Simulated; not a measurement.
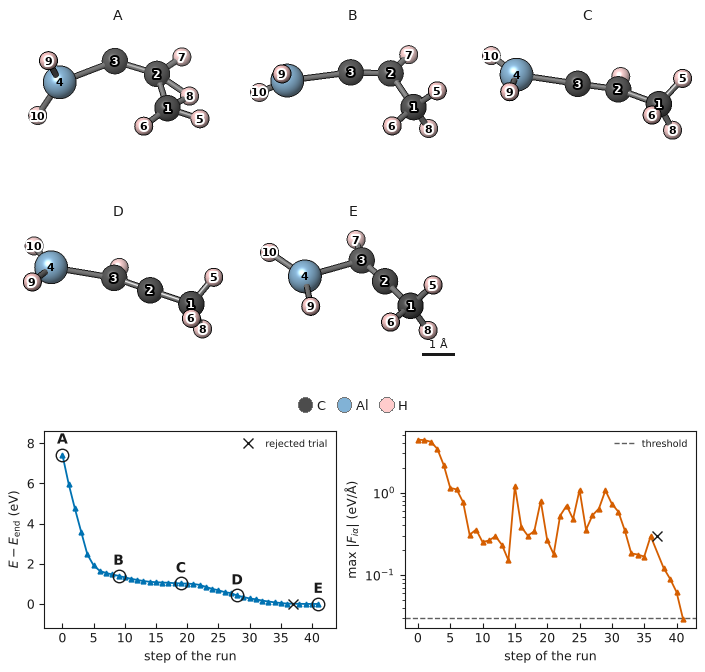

Frames of a relaxation of C3H6Al (charge +1), marked on the history of the run. Style: ball-and-stick. Shown from a free direction.



These are results of an electronic-structure code, RKS PBE-D4/def2-SVP, not measurements. (force threshold 0.03 eV/Å; at most 250 steps)

Describe the path.

After 40 accepted moves (41 points after the start) the energy has fallen by 7.437 eV. The largest force component goes from 4.4 to 0.029 eV/Å. The line search rejected the trial step at point 37 of the run, counted from 0. H7 moves most after the best rigid fit: 2.18 Å. By element the largest moves are H 2.18 Å, C 0.63 Å, Al 0.40 Å. Near-neighbour distances that change, for instance: C2–H7 1.086 → 2.280 Å, C3–H7 2.163 → 1.096 Å, C2–H8 1.245 → 2.094 Å, C2–C3 1.395 → 1.249 Å. New bonds form: C3–H7 (2.16 → 1.10 Å). Bonds break: C2–H7 (1.09 → 2.28 Å). Bond angles that change, for instance: H6–C1–H8 166.5° → 107.8°, C1–C2–C3 120.3° → 177.8°, C2–C1–H8 60.2° → 109.8°. Among other motions, groups turn about C3–Al4 by about 90°. The run took about 90 core-seconds on a shared host. From step 0 to 9: H atoms move most (1.04 Å), energy −6.038 eV. From step 9 to 19: H10 moves most (1.24 Å), energy −0.376 eV. From step 19 to 28: H7 moves most (1.03 Å), energy −0.603 eV. From step 28 to 41: H9 moves most (1.56 Å), energy −0.421 eV.

| step | E − E(0), eV | largest force component, eV/Å | note |
| --- | --- | --- | --- |
| 0 | 0.0000 | 4.3927 |  |
| 1 | -1.4498 | 4.3464 |  |
| 2 | -2.6819 | 4.1452 |  |
| 3 | -3.8338 | 3.4095 |  |
| 4 | -4.9658 | 2.1544 |  |
| 5 | -5.5170 | 1.1383 |  |
| 6 | -5.7909 | 1.0927 |  |
| 7 | -5.8943 | 0.7611 |  |
| 8 | -5.9688 | 0.3065 |  |
| 9 | -6.0377 | 0.3545 |  |
| 10 | -6.1132 | 0.2500 |  |
| 12 | -6.2425 | 0.2944 |  |
| 13 | -6.2947 | 0.2313 |  |
| 15 | -6.3538 | 1.1957 |  |
| 17 | -6.3813 | 0.2986 |  |
| 18 | -6.4031 | 0.3387 |  |
| 20 | -6.4252 | 0.2639 |  |
| 21 | -6.4428 | 0.1777 |  |
| 23 | -6.5872 | 0.6937 |  |
| 25 | -6.7540 | 1.0780 |  |
| 26 | -6.8474 | 0.3523 |  |
| 28 | -7.0161 | 0.6392 |  |
| 30 | -7.1631 | 0.7290 |  |
| 31 | -7.2050 | 0.5849 |  |
| 33 | -7.3157 | 0.1821 |  |
| 34 | -7.3560 | 0.1762 |  |
| 36 | -7.4200 | 0.2947 |  |
| 38 | -7.4329 | 0.1212 |  |
| 39 | -7.4359 | 0.0894 |  |
| 41 | -7.4371 | 0.0291 |  |

Hardware used: 2 threads of Intel Xeon at 2.3 GHz. The machine was shared, and the program was a development build.
